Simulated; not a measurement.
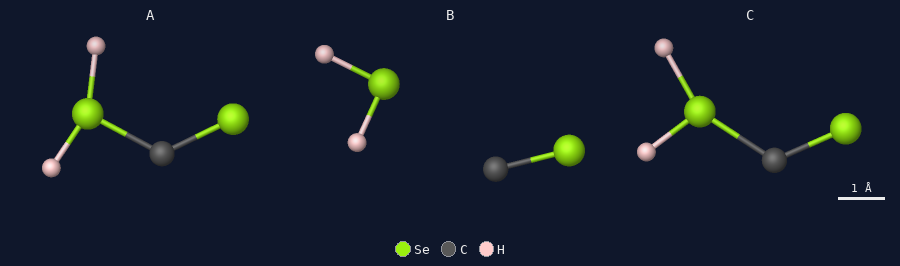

3 geometries from one relaxation of CH2Se2, in shuffled order. The picture is a ball-and-stick view, seen face on.

The run was meant to prepare an end point of a later path (hydrogen shift) calculation, from a guessed geometry; whether the relaxed structure still is that end point isn't judged here.

All numbers below come from an electronic-structure code, RKS r2SCAN-D4/def2-SVP. Set-up: no spin polarisation; force threshold 0.02 eV/Å; at most 50 steps.

> Order the frames from highest to lowest energy.

A, C, B. They are steps 0, 4, 12, at +2.246 eV, +0.819 eV relative to the last. After 11 accepted moves (12 points after the start) the energy has fallen by 2.246 eV. Largest force component: 2.9 eV/Å at the start, 0.013 eV/Å at the end. The line search rejected the trial step at point 9 of the run, counted from 0. The largest move after the best rigid fit is that of an H atom, 1.60 Å. Largest moves by element: H 1.60 Å, Se 1.07 Å, C 0.82 Å. Near-neighbour distances that change, for instance: C–Se 1.872 → 3.132 Å, Se–Se 3.225 → 4.378 Å, C–Se 1.756 → 1.680 Å, H–Se 1.530 → 1.475 Å. Bonds break: C–Se (1.87 → 3.13 Å). Bond angles that change, for instance: H–Se–H 153.2° → 91.8°.

Time and hardware: the r2SCAN-D4/def2-SVP relaxation behind this (5 atoms in its input) took 28 s (wall time) on 2 threads of Arm Neoverse V2, with a peak memory of 0.14 GiB. Launch command: `dft run input.yaml --threads 2 --pin off --max-ram 3072MiB --backend cpu --events-out ev --progress --plain --runs-dir out`. The host was shared, and the program was a development build.
